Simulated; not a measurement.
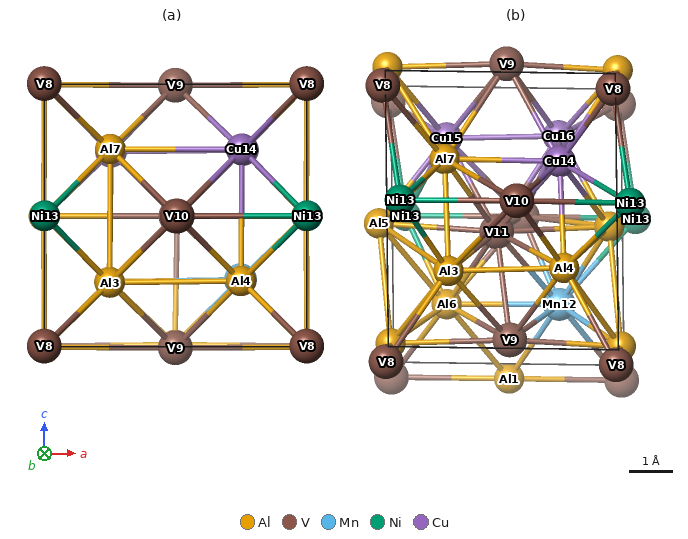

The structure of crystalline MnAl7V4Cu3Ni (a generated structure, set up in P1) (coarse preliminary run) before (left) and after (right) a relaxation, at one scale.

The picture is a ball-and-stick view of the cell of the calculation, seen along the b axis.

Case: elements placed on the bcc lattice with unlike neighbours.

These are results of DFT PBE, scalar-relativistic, plane waves, PAW, not measurements. (plane-wave cutoff 420 eV; k-point mesh 2 × 2 × 2; occupations gaussian; smearing width 0.1 eV; mesh shifted by (0.5, 0.5, 0.5); collinear spin; cell and atoms relaxed; force threshold 0.04 eV/Å; at most 50 steps)

Question: Summarise the run.

Answer: The atom that moves furthest relative to the cell is an Al atom (0.63 Å roughly along [−2 3 −1]). Largest moves by element: Al 0.63 Å, V 0.62 Å, Cu 0.57 Å, Mn 0.45 Å, Ni 0.43 Å. The volume changes by −4.2 %, with a 6.108 → 5.357 Å (−12.3 %), b 6.108 → 6.380 Å (+4.5 %), c 6.108 → 6.437 Å (+5.4 %), α 90.0° → 96.5°, β 90.0° → 91.5°, γ 90.0° → 87.5°. Among the contacts that change: Al–V 4.242 → 2.863 Å, Al–Cu 3.048 → 4.031 Å, V–V 3.044 → 3.999 Å, Al–Cu 3.028 → 3.950 Å. The space group stays P1 (No. 1). Over 16 accepted moves (18 points after the start) the energy falls by 1.861 eV per cell of the calculation. The largest force component goes from 1.1 to 0.025 eV/Å. Pressure: −3.49 GPa at the start and 0.00 GPa at the end. At 2 points the geometry stayed and the basis and grid were re-selected for the new cell (energy shift of 17.3 meV per cell of the calculation at most each time). The program noted that the starting moments weren't kept.

Limits of the set-up: the k-point mesh may be coarse for a cell with partly filled bands.

Timing: the PBE cell relaxation behind this (16 atoms in its input) took 11 min (wall time) on 4 threads of Intel Xeon at 2.5 GHz (Skylake/Cascade Lake), with a peak memory of 0.96 GiB. The command was `dft run input.yaml --threads 4 --pin off --max-ram 9216MiB --backend cpu --events-out ev --progress --plain --runs-dir out`. The host was shared, so the time is rough. The program was a development build.
